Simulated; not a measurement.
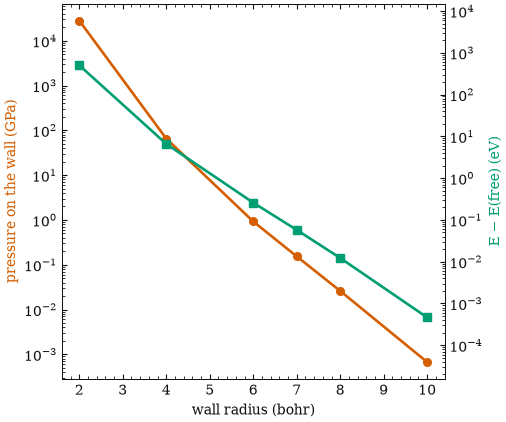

The protactinium ion Pa²⁺; electrons: [Rn] 5f2 6d1 (high spin). It is put inside a hard spherical wall of varying radius. All numbers are computed, not measured: scalar-relativistic Kohn-Sham, PBE, spin-polarised, spherical densities, point nucleus (the in-house radial solver). The plot shows the pressure on the wall (left axis) and the energy above the free species (right axis).

Question: How do pressure and energy grow as the wall closes in?

Answer: The pressure grows from 0.00067 GPa at 10 bohr through 0.15 GPa at 7 bohr to 28000 GPa at 2 bohr, and the energy above the free species from 0.000462 eV through 0.0576 eV to 502.0 eV. The pressure is −dE/dV with V = 4πR³/3.

Cost: 8 timed runs behind this took 0.42 to 0.52 s of wall time each (median 0.5 s), on one thread (processor not recorded).
